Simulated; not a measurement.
# Au/ZnO/Au, plane by plane

A film of ZnO between Au on both sides, with empty space beyond the electrodes. The atoms were relaxed with PBE.

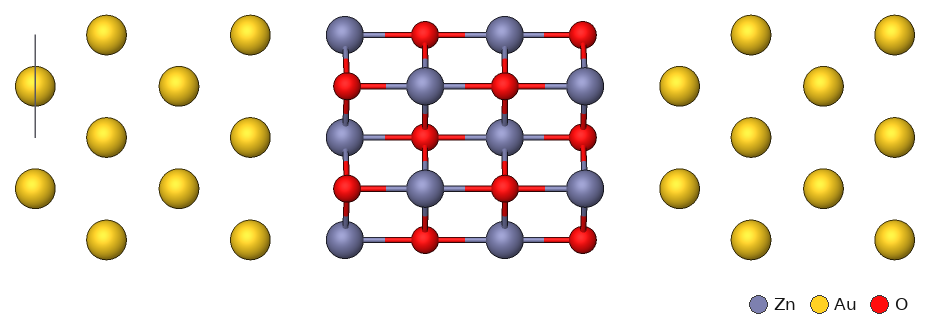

ZnO has the rock-salt structure here. Left to right the picture shows four planes of Au, four planes that hold Zn and O, and four planes of Au. From its first to its last plane the ZnO film measures 6.83 Å. On both sides the electrode's nearest plane stands 2.75 Å away. To share one net in the plane, the materials are stretched (+) or compressed (−) along the interface: ZnO by −3.9 %.

| plane | atoms | distance to the next (Å) |
| --- | --- | --- |
| 1 | 1 Au | 2.04 |
| 2 | 1 Au | 2.08 |
| 3 | 1 Au | 2.05 |
| 4 | 1 Au | 2.75 |
| 5 | 1 O and 1 Zn | 2.27 |
| 6 | 1 O and 1 Zn | 2.29 |
| 7 | 1 O and 1 Zn | 2.27 |
| 8 | 1 O and 1 Zn | 2.75 |
| 9 | 1 Au | 2.05 |
| 10 | 1 Au | 2.08 |
| 11 | 1 Au | 2.04 |
| 12 | 1 Au |  |

The run (relaxation of atoms, PBE, ZnAu2O, 16 atoms, k-mesh 8×8×1, cutoff 420 eV) took 2.5 min on 4 threads of Arm Neoverse V2, shared host.
